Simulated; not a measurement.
Run report: GeH$_{2}$, geometry relaxation

System: GeH$_{2}$.
Method: B3LYP/def2-SVP, RKS.

Figures and captions count atoms from 1; the log counts them from 0 in places.

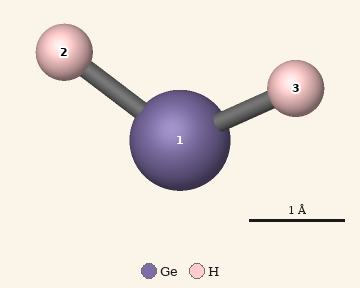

Figure 1. The starting structure (ball-and-stick view, seen at a tilt; atoms are numbered from 1 in the order of the input). Sticks mark near contacts. Bond lengths as drawn: Ge–H 1.54 Å.

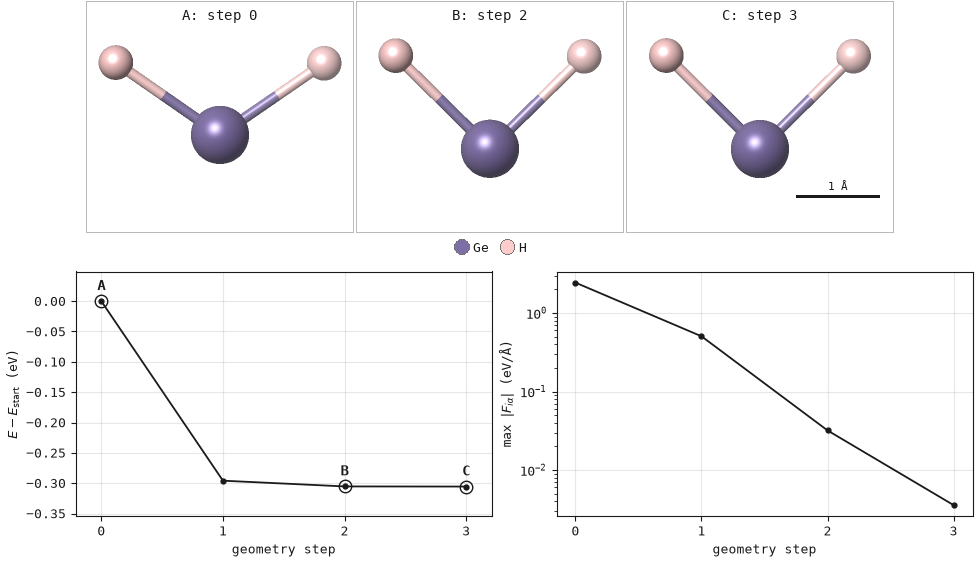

Figure 2. Frames of the relaxation (ball-and-stick view, seen on its broad side) above the curves, on which the letters mark them (the first geometry is step 0 here and step 1 in the log).

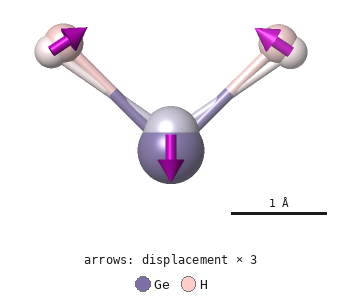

Figure 3. Start (faint) and end (solid) with the displacements as pink arrows, magnified 3 times (ball-and-stick view, seen on its broad side). The two geometries are laid on each other by the best rigid fit. The atom that moves furthest after the best rigid fit is Ge1 (0.17 Å). By element the largest moves are Ge 0.17 Å, H 0.15 Å. Among the contacts that change: Ge1–H2 1.539 → 1.604 Å. Among the angles that change: H2–Ge1–H3 111.1° → 90.7°. The energy falls by 0.306 eV in 3 geometry steps. Largest force component: 2.4 eV/Å at the start, 0.0036 eV/Å at the end. (Atoms are counted from 1 in the order of the input.)

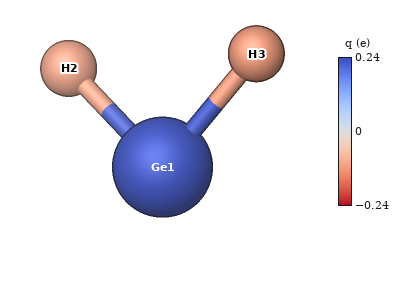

Figure 4. Mulliken charges, as the colour of each atom (ball-and-stick view, seen at a tilt; atoms are numbered from 1 in the order of the input). By element: Ge +0.22 and H −0.11 e.

These pictures come from the run below.

Input
```yaml
crystal:
  periodic: [false, false, false]
  atoms:
    - symbol: Ge
      position_ang: [0.214600, -0.125900, -0.249400]
    - symbol: H
      position_ang: [-0.882800, -1.175900, -0.000100]
    - symbol: H
      position_ang: [-0.386800, 1.192200, -0.768800]
basis:
  gaussian:
    orbitals: def2-SVP
hamiltonian:
  xc: {name: B3LYP}
relax: {}
```

Launch command:
```bash
dft run run.yaml --threads 1 --pin off --max-ram 3480MiB --events-out events.jsonl --progress --plain --runs-dir runs
```

Output
```
The last accepted step is kept in runs//last_step.txt (removed where the run ends without a failure and the disk answers)
Functional definition: B3LYP
  name "B3LYP"
  parameter a0 = 0.2
  parameter ax = 0.72
  parameter ac = 0.81
  exchange = (1 - a0 - ax)*slater_x + ax*b88_x + a0*exact_x
  correlation = (1 - ac)*vwn_rpa_c + ac*lyp_c
452 factors; integrals over basis functions are off by at most 1.5e-4 eV
mean field evaluation 1: about -56542.7477 eV, gradient 1.4e1 eV
mean field evaluation 2: about -56542.9805 eV, gradient 1.2e1 eV
mean field evaluation 4: about -56543.1151 eV, gradient 1.2e-1 eV
mean field evaluation 8: about -56543.1162 eV, gradient 3.3e-3 eV
mean field -56543.11621285 eV, -2077.9211945214 hartree, gradient 1.7e-5 eV, S^2 0.000000; 0 other end points of the search recorded, 0 dependent functions left out
the calculation of the forces begins
reference -56543.11639646 eV, -2077.9212012691 hartree; 17, 17 occupied and 25, 25 virtual orbitals, 452 factors
relax step   1: F+E_penalty+E_count = -56543.11621285 eV  Δ(F+E_penalty+E_count) = +0.000e0 eV  max|allowed force component| = 2.443e0 eV/Å  Δτ_max = 0.0000 Å  (23 SCF iters, accepted)
these checks for a lower state are left out or cut short: starts, cluster_reference, orbital_swaps, neighbouring_geometries, increment
452 factors; integrals over basis functions are off by at most 1.3e-4 eV
mean field evaluation 16: about -56543.4119 eV, gradient 1.5e-1 eV
mean field -56543.41209300 eV, -2077.9320679165 hartree, gradient 1.8e-5 eV, S^2 0.000000; 0 other end points of the search recorded, 0 dependent functions left out
the calculation of the forces begins
reference -56543.41227481 eV, -2077.9320745980 hartree; 17, 17 occupied and 25, 25 virtual orbitals, 452 factors
relax step   2: F+E_penalty+E_count = -56543.41209300 eV  Δ(F+E_penalty+E_count) = -2.959e-1 eV  max|allowed force component| = 5.063e-1 eV/Å  Δτ_max = 0.1986 Å  (24 SCF iters, accepted)
these checks for a lower state are left out or cut short: starts, cluster_reference, orbital_swaps, neighbouring_geometries, increment
452 factors; integrals over basis functions are off by at most 1.3e-4 eV
mean field -56543.42156902 eV, -2077.9324161539 hartree, gradient 2.0e-5 eV, S^2 0.000000; 0 other end points of the search recorded, 0 dependent functions left out
the calculation of the forces begins
reference -56543.42175096 eV, -2077.9324228399 hartree; 17, 17 occupied and 25, 25 virtual orbitals, 452 factors
relax step   3: F+E_penalty+E_count = -56543.42156902 eV  Δ(F+E_penalty+E_count) = -9.476e-3 eV  max|allowed force component| = 3.198e-2 eV/Å  Δτ_max = 0.0304 Å  (24 SCF iters, accepted)
these checks for a lower state are left out or cut short: starts, cluster_reference, orbital_swaps, neighbouring_geometries, increment
452 factors; integrals over basis functions are off by at most 1.2e-4 eV
mean field evaluation 32: about -56543.4218 eV, gradient 6.4e-5 eV
mean field -56543.42178347 eV, -2077.9324240347 hartree, gradient 6.4e-5 eV, S^2 0.000000; 0 other end points of the search recorded, 0 dependent functions left out
the calculation of the forces begins
reference -56543.42196532 eV, -2077.9324307175 hartree; 17, 17 occupied and 25, 25 virtual orbitals, 452 factors
relax step   4: F+E_penalty+E_count = -56543.42178347 eV  Δ(F+E_penalty+E_count) = -2.144e-4 eV  max|allowed force component| = 3.580e-3 eV/Å  Δτ_max = 0.0067 Å  (18 SCF iters, accepted)
452 factors; integrals over basis functions are off by at most 1.2e-4 eV
mean field -56543.42178347 eV, -2077.9324240347 hartree, gradient 6.4e-5 eV, S^2 0.000000; 1 other end points of the search recorded, 0 dependent functions left out
the calculation of the forces begins
reference -56543.42196532 eV, -2077.9324307175 hartree; 17, 17 occupied and 25, 25 virtual orbitals, 452 factors
Total energy: -56543.42196532 eV, -2077.9324307175 hartree
Atom 0 at     0.381283    -0.152217    -0.222894 Å, force     0.003580    -0.000564     0.000569 eV/Å
Atom 1 at    -0.941073    -1.043076    -0.052197 Å, force    -0.002304    -0.002167     0.000511 eV/Å
Atom 2 at    -0.495211     1.085693    -0.743209 Å, force    -0.001276     0.002731    -0.001079 eV/Å
Dipole moment:     0.026698    -0.004214     0.004245 e Å
```

Trajectory as extended XYZ (Å, eV, eV/Å), 4 frames, from step=1 to step=4
```
3
Properties=species:S:1:pos:R:3:forces:R:3 step=1 energy=-56543.11621
Ge    0.2146   -0.1259   -0.2494    2.4433  -0.3860   0.3886
H    -0.8828   -1.1759   -0.0001   -1.2678  -0.0281  -0.1225
H    -0.3868    1.1922   -0.7688   -1.1755   0.4141  -0.2661
3
Properties=species:S:1:pos:R:3:forces:R:3 step=2 energy=-56543.41209
Ge    0.4084   -0.1565   -0.2186   -0.5063   0.0798  -0.0805
H    -0.9523   -1.0298   -0.0580    0.2713   0.0467   0.0121
H    -0.5111    1.0767   -0.7418    0.2349  -0.1266   0.0684
3
Properties=species:S:1:pos:R:3:forces:R:3 step=3 energy=-56543.42157
Ge    0.3787   -0.1518   -0.2233   -0.0002   0.0000   0.0000
H    -0.9411   -1.0494   -0.0500    0.0068   0.0319  -0.0104
H    -0.4927    1.0916   -0.7450   -0.0066  -0.0320   0.0104
3
Properties=species:S:1:pos:R:3:forces:R:3 step=4 energy=-56543.42178
Ge    0.3813   -0.1522   -0.2229    0.0036  -0.0006   0.0006
H    -0.9411   -1.0431   -0.0522   -0.0023  -0.0022   0.0005
H    -0.4952    1.0857   -0.7432   -0.0013   0.0027  -0.0011
```

Summary

| quantity | value |
| --- | --- |
| outcome | converged |
| total energy | −2077.932431 hartree |
| basis functions | 42 |
| largest force | 0.004 eV/Å |
| SCF solution under orbital rotations | stable |
| dipole moment | 0.13 D |
| hardware | 1 thread of Arm Neoverse V2, 24 GiB of memory available, shared host |
| wall time | 2.6 s |
| peak memory | 0.084 GiB |
